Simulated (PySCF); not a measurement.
**C$_{4}$H$_{9}$BO (SMILES CB(C)(C)<-[C-]#[O+]): density, localisation and related maps**

Input file:

```
{"job": {"kind": "uv", "xc": "wB97X-D", "basis": "def2-SVPD", "ip": false, "nstates": 10}, "charge": 0, "multiplicity": 1}
B     -0.002957    -0.005968     0.151506
C     -0.010055     0.007926     1.712942
O     -0.011403     0.019983     2.844610
C      1.577870     0.003196    -0.271063
H      1.597030     0.005519    -1.373908
H      2.134562    -0.887770     0.060779
H      2.125930     0.897833     0.064672
C     -0.798770     1.354429    -0.291486
H     -0.826975     1.345824    -1.394288
H     -0.293007     2.284214     0.013828
H     -1.842246     1.398546     0.058611
C     -0.781949    -1.380278    -0.274202
H     -1.831152    -1.420904     0.058811
H     -0.278388    -2.301290     0.060199
H     -0.791248    -1.397360    -1.377022
```

Run with:

```sh
OMP_NUM_THREADS=1 python probes_run.py task.json out
```

Geometry: PBE0-D3(BJ)/def2-SVP.

These are results of PySCF 2.14.0, wB97X-D/def2-SVPD, SCF density, gas phase, not measurements.

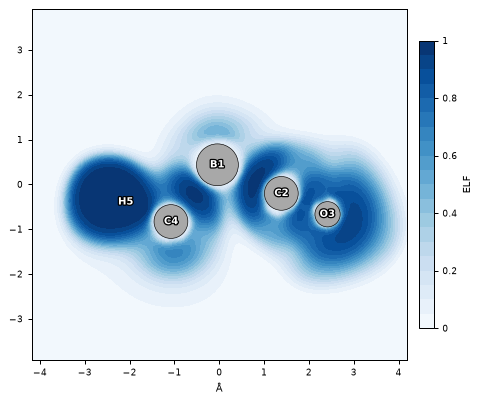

Figure 1. Electron localisation function on the plane of atoms B1, C4 and H5. Grey discs cover the atomic cores.

Describe what can be read from this map.

Answer. The section cuts through B, C, O and H sites.
C–O (1.13 Å): the ELF peaks at about 0.85 between the atoms: a short, multiple covalent bond.
C–B (1.56 Å): the ELF peaks at about 1 between the atoms (a covalent bond).
C–H (1.10 Å): the ELF climbs to about 1 towards the hydrogen, as it does in any bond to H (an ordinary covalent bond to hydrogen).
C–B (1.64 Å): the ELF peaks at about 0.95 between the atoms; localised, covalent bonding.
The ELF also peaks beside O3, away from the bonds: lone-pair regions.

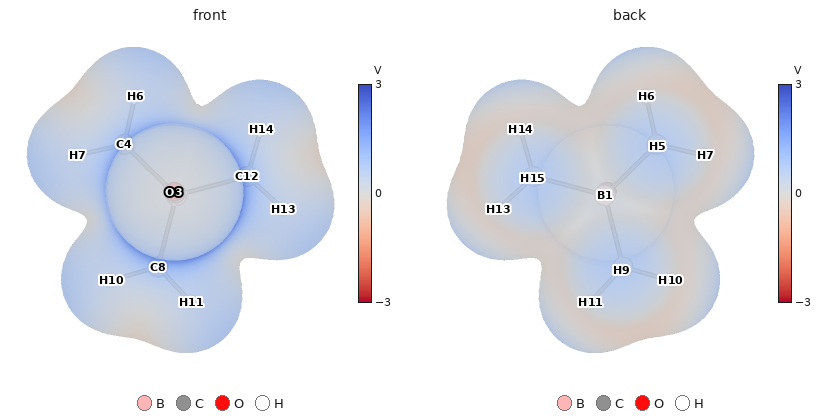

Figure 2. The molecular electrostatic potential painted on the density surface at 0.004 e/bohr³, seen from the front and from behind; red is negative and blue positive.

Which sites attract a positive test charge, and which a negative one?

Answer. A positive charge is drawn to the negative regions and a negative charge to the positive ones. The most negative region (about −0.3 V) lies over C4, C8 and C12, the most positive (about +2.1 V) over C2.

How polar is the molecule by this calculation?

Answer. Its dipole moment is 1.16 D.

Run time: the TDDFT wB97X-D/def2-SVPD run behind this (15 atoms in its input) took 33 s on one thread of Arm Neoverse V1, with a peak memory of 0.89 GiB. The host was shared with other jobs, which can slow a run.
